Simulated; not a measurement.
# TbSbO3: a trial structure relaxed, part 2 of 3

Aim: relax a trial structure of TbSbO3 and see where it ends.

DFT PBE, scalar-relativistic, plane waves, PAW; 4f electrons in the core of a trivalent norm-conserving potential. The steps go on from the part before.

### Step 3. Coarse relaxation

File input.yaml:

```yaml
crystal:
  lattice:
    - [4.45814206, 0.0, 0.0]
    - [0.0, 4.45814206, 0.0]
    - [0.0, 0.0, 4.45814206]
  atoms:
    - { symbol: Tb, position: [0.0, 0.0, 0.0] }
    - { symbol: Sb, position: [0.5, 0.5, 0.5] }
    - { symbol: O, position: [0.5, 0.0, 0.0] }
    - { symbol: O, position: [0.0, 0.5, 0.0] }
    - { symbol: O, position: [0.0, 0.0, 0.5] }
basis:
  ecutwfc: 690
kpoints:
  mp_grid: { grid: [4, 4, 4] }
hamiltonian:
  xc: pbe
  pseudopotentials:
    kind: paw
    paw: { Tb: "pseudopotentials/pbe/nc/lanthanide_3plus/Tb.nc.paw" }
scf:
  occupations: { method: gaussian, width: 0.1 }
  lower_state_search: "off"
output:
  forces: true
  stress: true
  eigenvalues: true
relax:
  adjacent_minimum: "off"
  f_tol: 0.04
  max_steps: 70
  cell: { stress_tol: 0.4 }
```

Started as:

```sh
$ dft run input.yaml --threads 1 --pin off --max-ram 2560MiB --backend cpu --events-out ev --progress --plain --runs-dir out
```

Log:

```text
Warning: RAYON_NUM_THREADS=1 ignored (pool sized by the plan → 1); use --threads N
Tb: read from a norm-conserving record beside PAW files; such a site has no one-centre terms, and under a hybrid no exact exchange with its core (scaled_semilocal), whatever hamiltonian.pseudopotentials.frozen_core_exchange says
Engine: dft, x86_64-unknown-linux-gnu
Pseudopotentials: kind: paw
Pseudopotential: Tb, nc, valence charge 11, recommended cutoff 680.284656 eV (normal), <dir>
Pseudopotential: Sb, paw, valence charge 15, recommended cutoff 420 eV (normal), Sb.paw
Pseudopotential: O, paw, valence charge 6, recommended cutoff 420 eV (normal), O.paw
Functional definition: PBE
  parameter kappa = 0.804
  parameter beta = 0.06672455060314922
  exchange = pbe_x(kappa = kappa, mu = beta*pi^2/3)
  correlation = pbe_c(beta = beta)
Crystal: 5 atoms, lattice volume = 88.606 Å³
Basis set: ecut = 690 eV, 3743 PW (Γ), exchange–correlation on 80×80×80 points (8 copies of the dense FFT grid, shifted against one another)
Bands: 27, of which v1, the nominal top of the filled ones, is band 22 counted from 1 (21 counted from 0)
Symmetry: 48 space group operations
Space group: Pm-3m (ITA 221), of the structure as read, at distance tolerance 4.5e-5 Å
k-points: 10 of 64
Non-local potential: Tb, projectors of the file, l = 0: 2, l = 1: 2, l = 2: 2, l = 3: 1
Non-local potential: Sb, projectors of the file, l = 0: 2, l = 1: 2, l = 2: 2, l = 3: 2
Non-local potential: O, projectors of the file, l = 0: 2, l = 1: 2, l = 2: 1
PAW form: soft (Blöchl's): semilocal exchange-correlation on the pseudo side does not see the compensation charge
PAW one-centre angular grid: Sb, 590 points (default); XC on 64 Gauss nodes
PAW one-centre angular grid: O, 110 points (default); XC on 64 Gauss nodes
Initial density: superposition of atomic densities (chi_scale 0.1, normalization cell, long waves kept (reshape's long-wave potential 0.12 eV rms))
Initial wavefunctions: pseudopotential atomic-orbital guess
Functional: x = pbe(κ = 0.804, μ = 0.2195149727645171), c = pbe(β = 0.06672455060314922)
SCF iter   1: F=—  HF=-9348.941489 eV  |F-HF|=—  |Δ(HF+E_count)|=         —  Δρ=8.79e-2  dr2=9.50e0  ethr=3.10e-3  ⟨swp⟩=6.3  Hψ=1294  notcnv=0
preconditioner: auto → Resta (q_TF=auto, 2.428 Å⁻¹)  ε∞=4.3  [insulator: Δε(μ)=1.307 eV  Ē_g=12.310 eV  σ=0.100 eV  W_gap=1.00  n_scr=18 (ndim 8)  ℏωp=22.3 eV  f_vac=0.000  D(μ)=0.00/eV (n_scr^D=0)  ε∞_Penn≈4.3]
SCF iter   2: F=—  HF=-9347.349647 eV  |F-HF|=—  |Δ(HF+E_count)|=    1.59e0  Δρ=3.74e-2  dr2=1.82e0  ethr=3.10e-3  ⟨swp⟩=3.5  Hψ=661  notcnv=0  defer=10
SCF iter   3: F=—  HF=-9347.045092 eV  |F-HF|=—  |Δ(HF+E_count)|=   3.05e-1  Δρ=6.86e-3  dr2=2.59e-2  ethr=3.10e-3  ⟨swp⟩=2.2  Hψ=452  notcnv=0  defer=9
SCF iter   4: F=—  HF=-9347.047372 eV  |F-HF|=—  |Δ(HF+E_count)|=   2.28e-3  Δρ=1.67e-3  dr2=3.31e-3  ethr=5.88e-5  ⟨swp⟩=2.6  Hψ=493  notcnv=0  defer=8
SCF iter   5: F=—  HF=-9347.048101 eV  |F-HF|=—  |Δ(HF+E_count)|=   7.29e-4  Δρ=3.88e-4  dr2=1.47e-4  ethr=7.51e-6  ⟨swp⟩=2.9  Hψ=540  notcnv=0  defer=8
SCF iter   6: F=—  HF=-9347.048138 eV  |F-HF|=—  |Δ(HF+E_count)|=   3.72e-5  Δρ=8.82e-5  dr2=9.46e-6  ethr=3.35e-7  ⟨swp⟩=2.9  Hψ=439  notcnv=0  defer=8
SCF iter   7: F=—  HF=-9347.048207 eV  |F-HF|=—  |Δ(HF+E_count)|=   6.88e-5  Δρ=2.05e-5  dr2=2.53e-7  ethr=2.15e-8  ⟨swp⟩=2.4  Hψ=457  notcnv=0  defer=8
SCF iter   8: F=-9347.048207 eV  HF=-9347.048207 eV  |F-HF|=1.66e-8  |Δ(HF+E_count)|=   1.10e-7  Δρ=3.98e-6  dr2=1.10e-8  ethr=2.27e-10  ⟨swp⟩=11.8  Hψ=1448  notcnv=0
SCF 1 converged in 8 iterations: F = -9347.048207 eV  dr2 = 1.10e-8
relax step   1: F+E_penalty+E_count = -9347.04820702 eV  Δ(F+E_penalty+E_count) = +0.000e0 eV  max|allowed force component| = 7.367e-29 eV/Å  Δτ_max = 0.0000 Å  P = -7.035 GPa  Ω = 88.606 Å³  (8 SCF iters, dr2 threshold 1.00e-7 eV, accepted)
Crystal: 5 atoms, lattice volume = 79.431 Å³
Basis set: ecut = 690 eV, 3239 PW (Γ), exchange–correlation on 80×80×80 points (8 copies of the dense FFT grid, shifted against one another)
Initial density: handed on by an earlier stage of this run
Initial wavefunctions: those handed on with the density
iter 1 solved again at ethr=8.41e-4 eV; its pass at ethr=3.10e-3 eV (dr2=3.70e-1 eV) is discarded
SCF iter   1: F=—  HF=-9347.236397 eV  |F-HF|=—  |Δ(HF+E_count)|=         —  Δρ=1.75e-2  dr2=3.66e-1  ethr=8.41e-4  ⟨swp⟩=1.8  Hψ=1619  notcnv=0
preconditioner: auto → Resta (q_TF=auto, 2.472 Å⁻¹)  ε∞=4.7  [insulator: Δε(μ)=0.594 eV  Ē_g=12.246 eV  σ=0.100 eV  W_gap=0.86  n_scr=18 (ndim 8)  ℏωp=23.6 eV  f_vac=0.000  D(μ)=2.54/eV (n_scr^D=18)  ε∞_Penn≈4.7]
SCF iter   2: F=—  HF=-9347.184946 eV  |F-HF|=—  |Δ(HF+E_count)|=   5.15e-2  Δρ=8.61e-3  dr2=1.14e-1  ethr=8.31e-4  ⟨swp⟩=2.0  Hψ=330  notcnv=0
SCF iter   3: F=—  HF=-9347.159890 eV  |F-HF|=—  |Δ(HF+E_count)|=   2.51e-2  Δρ=1.15e-3  dr2=2.34e-3  ethr=2.59e-4  ⟨swp⟩=2.0  Hψ=388  notcnv=0  defer=1
SCF iter   4: F=—  HF=-9347.159701 eV  |F-HF|=—  |Δ(HF+E_count)|=   1.90e-4  Δρ=4.70e-4  dr2=2.07e-4  ethr=5.31e-6  ⟨swp⟩=2.8  Hψ=432  notcnv=0  defer=1
SCF iter   5: F=—  HF=-9347.159707 eV  |F-HF|=—  |Δ(HF+E_count)|=   6.02e-6  Δρ=1.28e-4  dr2=1.82e-5  ethr=4.70e-7  ⟨swp⟩=2.5  Hψ=381  notcnv=0  defer=1
SCF iter   6: F=—  HF=-9347.159708 eV  |F-HF|=—  |Δ(HF+E_count)|=   1.07e-6  Δρ=2.46e-5  dr2=8.08e-7  ethr=4.13e-8  ⟨swp⟩=2.1  Hψ=351  notcnv=0  defer=1
SCF iter   7: F=-9347.159708 eV  HF=-9347.159708 eV  |F-HF|=8.12e-9  |Δ(HF+E_count)|=   3.44e-7  Δρ=6.54e-6  dr2=6.32e-8  ethr=1.14e-9  ⟨swp⟩=8.5  Hψ=1349  notcnv=0
SCF 2 converged in 7 iterations: F = -9347.159708 eV  dr2 = 6.32e-8
relax step   2: F+E_penalty+E_count = -9347.15970821 eV  Δ(F+E_penalty+E_count) = -1.115e-1 eV  max|allowed force component| = 1.539e-29 eV/Å  Δτ_max = 0.0000 Å  P = +4.298 GPa  Ω = 79.431 Å³  energy of the carried Pulay correction = +3.404e-4 eV  (7 SCF iters, dr2 threshold 5.00e-7 eV, accepted)
Crystal: 5 atoms, lattice volume = 82.677 Å³
Basis set: ecut = 690 eV, 3407 PW (Γ), exchange–correlation on 80×80×80 points (8 copies of the dense FFT grid, shifted against one another)
iter 1 solved again at ethr=2.91e-4 eV; its pass at ethr=3.10e-3 eV (dr2=1.28e-1 eV) is discarded
SCF iter   1: F=—  HF=-9347.211071 eV  |F-HF|=—  |Δ(HF+E_count)|=         —  Δρ=9.85e-3  dr2=1.28e-1  ethr=2.91e-4  ⟨swp⟩=1.0  Hψ=1778  notcnv=0
preconditioner: auto → Kerker (q_TF=auto, 2.456 Å⁻¹)  [metal: Δε(μ)=0.073 eV  Ē_g=11.878 eV  σ=0.100 eV  W_gap=0.40  n_scr=18 (ndim 8)  ℏωp=23.1 eV  f_vac=0.000  D(μ)=5.21/eV (n_scr^D=56)]
SCF iter   2: F=—  HF=-9347.200904 eV  |F-HF|=—  |Δ(HF+E_count)|=   1.02e-2  Δρ=4.72e-3  dr2=3.61e-2  ethr=2.91e-4  ⟨swp⟩=1.2  Hψ=272  notcnv=0
preconditioner: auto → Resta (q_TF=auto, 2.456 Å⁻¹)  ε∞=4.8  [insulator: Δε(μ)=0.132 eV  Ē_g=11.899 eV  σ=0.100 eV  W_gap=0.64  n_scr=18 (ndim 8)  ℏωp=23.1 eV  f_vac=0.000  D(μ)=3.92/eV (n_scr^D=32)  ε∞_Penn≈4.8]
SCF iter   3: F=—  HF=-9347.196485 eV  |F-HF|=—  |Δ(HF+E_count)|=   4.42e-3  Δρ=1.14e-3  dr2=2.57e-3  ethr=8.20e-5  ⟨swp⟩=1.5  Hψ=290  notcnv=0
SCF iter   4: F=—  HF=-9347.196167 eV  |F-HF|=—  |Δ(HF+E_count)|=   3.18e-4  Δρ=2.15e-4  dr2=3.91e-5  ethr=5.85e-6  ⟨swp⟩=2.1  Hψ=357  notcnv=0
SCF iter   5: F=—  HF=-9347.196182 eV  |F-HF|=—  |Δ(HF+E_count)|=   1.50e-5  Δρ=2.93e-5  dr2=9.88e-7  ethr=8.88e-8  ⟨swp⟩=2.7  Hψ=413  notcnv=0
SCF iter   6: F=-9347.196183 eV  HF=-9347.196183 eV  |F-HF|=4.55e-8  |Δ(HF+E_count)|=   3.61e-7  Δρ=7.29e-6  dr2=7.54e-8  ethr=1.14e-9  ⟨swp⟩=8.0  Hψ=1378  notcnv=0
SCF 3 converged in 6 iterations: F = -9347.196183 eV  dr2 = 7.54e-8
relax step   3: F+E_penalty+E_count = -9347.19618275 eV  Δ(F+E_penalty+E_count) = -3.647e-2 eV  max|allowed force component| = 8.158e-30 eV/Å  Δτ_max = 0.0000 Å  P = -0.518 GPa  Ω = 82.677 Å³  energy of the carried Pulay correction = +2.158e-4 eV  (6 SCF iters, dr2 threshold 5.00e-7 eV, accepted)
Crystal: 5 atoms, lattice volume = 82.303 Å³
iter 1 solved again at ethr=2.03e-6 eV; its pass at ethr=3.10e-3 eV (dr2=8.92e-4 eV) is discarded
SCF iter   1: F=—  HF=-9347.196970 eV  |F-HF|=—  |Δ(HF+E_count)|=         —  Δρ=8.13e-4  dr2=8.51e-4  ethr=2.03e-6  ⟨swp⟩=2.2  Hψ=1474  notcnv=0
preconditioner: auto → Resta (q_TF=auto, 2.458 Å⁻¹)  ε∞=4.7  [insulator: Δε(μ)=0.238 eV  Ē_g=11.957 eV  σ=0.100 eV  W_gap=0.82  n_scr=18 (ndim 8)  ℏωp=23.2 eV  f_vac=0.000  D(μ)=2.59/eV (n_scr^D=18)  ε∞_Penn≈4.7]
SCF iter   2: F=—  HF=-9347.196852 eV  |F-HF|=—  |Δ(HF+E_count)|=   1.18e-4  Δρ=3.58e-4  dr2=2.15e-4  ethr=1.93e-6  ⟨swp⟩=1.6  Hψ=276  notcnv=0
SCF iter   3: F=—  HF=-9347.196817 eV  |F-HF|=—  |Δ(HF+E_count)|=   3.43e-5  Δρ=4.08e-5  dr2=2.90e-6  ethr=4.89e-7  ⟨swp⟩=2.0  Hψ=324  notcnv=0
iter 4 did not close the SCF: its close was put off for the readings that it lacked (scf_convergence_deferred on its scf_iter line)
SCF iter   4: F=-9347.196817 eV  HF=-9347.196817 eV  |F-HF|=3.45e-8  |Δ(HF+E_count)|=   1.81e-7  Δρ=1.14e-5  dr2=9.50e-8  ethr=6.58e-9  ⟨swp⟩=3.5  Hψ=550  notcnv=0
iter 5 did not close the SCF: its close was put off for the readings that it lacked (scf_convergence_deferred on its scf_iter line)
SCF iter   5: F=-9347.196817 eV  HF=-9347.196817 eV  |F-HF|=4.63e-9  |Δ(HF+E_count)|=   6.00e-8  Δρ=3.99e-6  dr2=1.54e-8  ethr=2.16e-10  ⟨swp⟩=2.9  Hψ=511  notcnv=0
SCF iter   6: F=-9347.196817 eV  HF=-9347.196817 eV  |F-HF|=9.09e-12  |Δ(HF+E_count)|=   3.80e-9  Δρ=1.13e-6  dr2=9.18e-10  ethr=3.49e-11  ⟨swp⟩=2.9  Hψ=932  notcnv=0
SCF 4 converged in 6 iterations: F = -9347.196817 eV  dr2 = 9.18e-10
relax step   4: F+E_penalty+E_count = -9347.19681732 eV  Δ(F+E_penalty+E_count) = -6.346e-4 eV  max|allowed force component| = 1.223e-29 eV/Å  Δτ_max = 0.0000 Å  P = -0.012 GPa  Ω = 82.303 Å³  energy of the carried Pulay correction = +2.299e-4 eV  (6 SCF iters, dr2 threshold 5.00e-7 eV, accepted)
Initial wavefunctions: pseudopotential atomic-orbital guess (no wavefunctions were taken with the density)
iter 1 solved again at ethr=9.87e-8 eV; its pass at ethr=3.10e-3 eV (dr2=4.34e-5 eV) is discarded
SCF iter   1: F=—  HF=-9347.196653 eV  |F-HF|=—  |Δ(HF+E_count)|=         —  Δρ=2.50e-5  dr2=3.32e-8  ethr=9.87e-8  ⟨swp⟩=4.8  Hψ=2237  notcnv=0
preconditioner: auto → Resta (q_TF=auto, 2.458 Å⁻¹)  ε∞=4.8  [insulator: Δε(μ)=0.220 eV  Ē_g=11.951 eV  σ=0.100 eV  W_gap=0.81  n_scr=18 (ndim 8)  ℏωp=23.2 eV  f_vac=0.000  D(μ)=2.68/eV (n_scr^D=18)  ε∞_Penn≈4.8]
SCF iter   2: F=—  HF=-9347.196663 eV  |F-HF|=—  |Δ(HF+E_count)|=   9.89e-6  Δρ=1.34e-5  dr2=9.53e-9  ethr=7.54e-11  ⟨swp⟩=3.3  Hψ=648  notcnv=0
iter 3 did not close the SCF: its close was put off for the readings that it lacked (scf_convergence_deferred on its scf_iter line)
SCF iter   3: F=-9347.196663 eV  HF=-9347.196663 eV  |F-HF|=5.04e-10  |Δ(HF+E_count)|=   7.38e-8  Δρ=1.81e-6  dr2=7.06e-10  ethr=2.17e-11  ⟨swp⟩=2.2  Hψ=492  notcnv=0
iter 4 did not close the SCF: its close was put off for the readings that it lacked (scf_convergence_deferred on its scf_iter line)
SCF iter   4: F=-9347.196663 eV  HF=-9347.196663 eV  |F-HF|=3.82e-11  |Δ(HF+E_count)|=  7.86e-10  Δρ=5.13e-7  dr2=8.35e-11  ethr=1.60e-12  ⟨swp⟩=2.6  Hψ=462  notcnv=0
iter 5 did not close the SCF: its close was put off for the readings that it lacked (scf_convergence_deferred on its scf_iter line)
SCF iter   5: F=-9347.196663 eV  HF=-9347.196663 eV  |F-HF|=9.09e-12  |Δ(HF+E_count)|=  6.18e-11  Δρ=1.49e-7  dr2=7.48e-12  ethr=1.00e-12  ⟨swp⟩=1.3  Hψ=273  notcnv=0
iter 6 did not close the SCF: its close was put off for the readings that it lacked (scf_convergence_deferred on its scf_iter line)
SCF iter   6: F=-9347.196663 eV  HF=-9347.196663 eV  |F-HF|=0.00e0  |Δ(HF+E_count)|=  1.09e-11  Δρ=4.82e-8  dr2=1.11e-12  ethr=1.00e-12  ⟨swp⟩=1.5  Hψ=277  notcnv=0
SCF iter   7: F=-9347.196663 eV  HF=-9347.196663 eV  |F-HF|=5.46e-12  |Δ(HF+E_count)|=  7.28e-12  Δρ=2.22e-8  dr2=2.44e-13  ethr=1.00e-12  ⟨swp⟩=2.4  Hψ=721  notcnv=0
SCF 5 converged in 7 iterations: F = -9347.196663 eV  dr2 = 2.44e-13
relax step   5: F+E_penalty+E_count = -9347.19666330 eV  Δ(F+E_penalty+E_count) = +1.540e-4 eV  max|allowed force component| = 1.515e-29 eV/Å  Δτ_max = 0.0000 Å  P = -0.014 GPa  Ω = 82.303 Å³  stress off target by 1.37e-2 GPa  SCF on the basis re-selected at this cell (its energy is not comparable with the rows above)  (7 SCF iters)
basis re-selected at this cell: Δ(F+E_penalty+E_count) = +1.540e-4 eV, ΔP = -0.002 GPa vs the last step (what re-selecting the basis moved, of the pressure what is left beyond the Pulay correction that the steps carried, after the strain that the cell walked since its last selection, with what the two solves' SCF thresholds leave and, on support functions, any second-order correction that the steps lacked; it is no measure of the basis error at this ecutwfc). This SCF's stress stands 1.37e-2 GPa from its target on what of the cell is left free (relax.cell.stress_tol is 4.00e-1 GPa) and its largest allowed force component is 1.52e-29 eV/Å (relax.f_tol is 4.00e-2 eV/Å): within both
SCF converged after 7 iterations
Free energy (F): -9347.196663 eV
Harris-Foulkes:  -9347.196663 eV  (|F-HF|=5.46e-12)
Internal energy: -9347.183267 eV  (E = F + TS)
E sigma→0 (E₀):  -9347.189965 eV
Entropy (-TS):   -0.013396 eV (-2.679 meV/atom)
Fermi energy:    7.929316 eV
--- Per-component energies (eV) ---
  E_band       = -300.458292
  E_kinetic    = 1006.652298
  E_local      = -2988.175330  (includes V_loc(G=0)·N_el)
  E_nonlocal   = 537.280777
  E_hartree    = 1155.869443
  E_xc         = -652.014950
  E_vxc        = -574.003059  (∫ρ·V_xc dr)
  E_paw        = -5044.842814  (= ΣΔE_a)
  E_vpaw       = -593.952611  (= ΣTr[D̂ρ^β])
  E_aug_tail   = 0.000763  (compensation charges beyond the density's cutoff)
  E_ewald      = -3361.953454
  E_smearing   = -0.013396  (= −TS)
  E_closure    = 0.000000  (closes the sum)
  Σ components = -9347.196663   (vs F -9347.196663, Δ=0.00e0)
--- Forces (eV/Å), atoms counted from 1 ---
  atom   1  Tb     0.00000000    -0.00000000     0.00000000
  atom   2  Sb     0.00000000    -0.00000000    -0.00000000
  atom   3  O      0.00000000    -0.00000000     0.00000000
  atom   4  O      0.00000000    -0.00000000    -0.00000000
  atom   5  O      0.00000000     0.00000000    -0.00000000
  max |Σ_I F_I| component: 1.89e-29 eV/Å
--- Stress (GPa, compression-positive) ---
       -0.013712      -0.000000       0.000000
       -0.000000      -0.013712      -0.000000
        0.000000      -0.000000      -0.013712
  P = ⅓ Tr σ = -0.0137 GPa (-0.137 kbar)
--- Band table (eV; the first three rows and the last of 10) ---
  k-point 0: bands = ["-34.0051", "-22.4988", "-22.4988", "-22.4929", "-22.4929", "-22.4929", "-11.2011", "-11.2011", "-11.2011", "-8.6245", "-8.2551", "-8.2551", "-0.7664", "5.2978", "5.2978", "5.2978", "6.7454", "6.7454", "6.7454", "7.8625", "7.8625", "7.8625", "10.3842", "10.3842", "10.3842", "13.5645", "13.5645"]
  k-point 1: bands = ["-34.0028", "-22.4987", "-22.4975", "-22.4933", "-22.4933", "-22.4929", "-11.7839", "-11.1937", "-11.1937", "-8.4803", "-8.2499", "-7.3296", "-0.9264", "5.3464", "5.3464", "5.5851", "6.5354", "6.5354", "6.5565", "6.5729", "7.8404", "7.8404", "9.0977", "10.0030", "10.0030", "13.7168", "14.6730"]
  k-point 2: bands = ["-34.0004", "-22.4986", "-22.4961", "-22.4936", "-22.4936", "-22.4929", "-12.1849", "-11.1863", "-11.1863", "-8.4353", "-8.2447", "-6.4083", "-1.0795", "4.8194", "5.3501", "5.3501", "6.4133", "6.4215", "6.4215", "7.0442", "7.4911", "7.8309", "7.8309", "9.6413", "9.6413", "13.8901", "16.0226"]
  k-point 9: bands = ["-33.9912", "-22.4946", "-22.4946", "-22.4946", "-22.4946", "-22.4946", "-12.1399", "-12.1399", "-12.1399", "-6.3622", "-6.3622", "-6.3622", "-0.6324", "3.4443", "3.4443", "3.4443", "4.8995", "4.8995", "5.0679", "7.4918", "7.4918", "7.4918", "10.2530", "10.2530", "10.2530", "16.5141", "16.5141"]
--- Relaxed structure (4 steps of the walk, 4 accepted, 1 SCFs on fresh bases) ---
  F+E_penalty+E_count = -9347.19666330 eV   max|allowed force component| = 1.515e-29 eV/Å   (the final SCF, on the basis selected at the relaxed cell)
  cell:  # Å, volume = 82.3028 Å³
    - [4.349822628598859, 2.9691419975969883e-34, 1.1716073828355682e-33]
    - [2.9691419975969883e-34, 4.349822628598859, 2.5679065925163143e-34]
    - [9.148167235839369e-34, 2.5679065925163143e-34, 4.349822628598859]
  atoms:
    - { symbol: Tb, position: [1.2960084616669982e-35, 3.78002467994235e-36, -5.400035256713905e-37] }
    - { symbol: Sb, position: [0.5, 0.5, 0.5] }
    - { symbol: O, position: [0.5, -1.1520075214967688e-35, -5.4000352569759815e-37] }
    - { symbol: O, position: [3.096020214015632e-35, 0.5, 2.1600141028296234e-36] }
    - { symbol: O, position: [3.0960202140103956e-35, -1.6200105771006096e-36, 0.5] }
```

Wall time 49 s (1 thread of AMD EPYC (Zen 3), shared host); peak memory 0.41 GiB.

The steps of the relaxation:

| step | energy from step 1 (eV/cell) | largest force component (eV/Å) | pressure (GPa) | volume (Å³) |
| --- | --- | --- | --- | --- |
| 1 | 0.0000 | 0.0000 | -7.04 | 88.61 |
| 2 | -0.1115 | 0.0000 | 4.30 | 79.43 |
| 3 | -0.1480 | 0.0000 | -0.52 | 82.68 |
| 4 | -0.1486 | 0.0000 | -0.01 | 82.30 |
| 5 | -0.1485 | 0.0000 | -0.01 | 82.30 |

Step 1 is the start. Step 5 repeats the geometry before it on a plane-wave basis chosen anew for that cell, so its energy need not be comparable with the rows above.

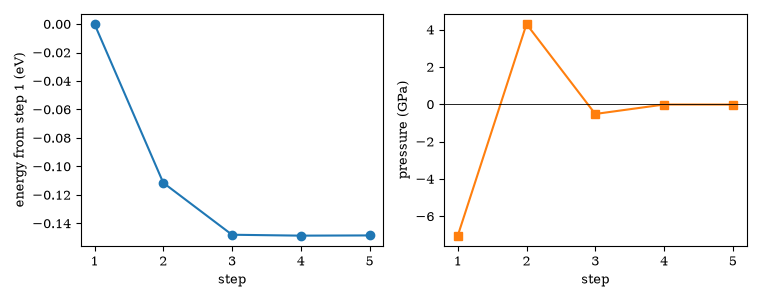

Energy and pressure along the relaxation.

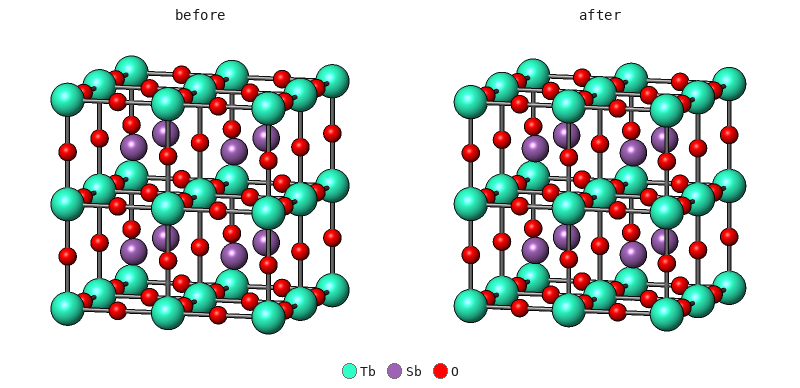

The structure before (left) and after (right) the relaxation, drawn at the same scale.

|  | before | after | change |
| --- | --- | --- | --- |
| a (Å) | 4.458 | 4.350 | -2.4 % |
| b (Å) | 4.458 | 4.350 | -2.4 % |
| c (Å) | 4.458 | 4.350 | -2.4 % |
| volume (Å³/atom) | 17.72 | 16.46 | -7.1 % |
| shortest distance (Å) | 2.229 | 2.175 | -2.4 % |
| space group (0.01 Å) | Pm-3m | Pm-3m | same |

Forces and stress were held to the start's 48 operations: a distortion of lower symmetry was not tested.

(Part 2 of 3 ends here.)
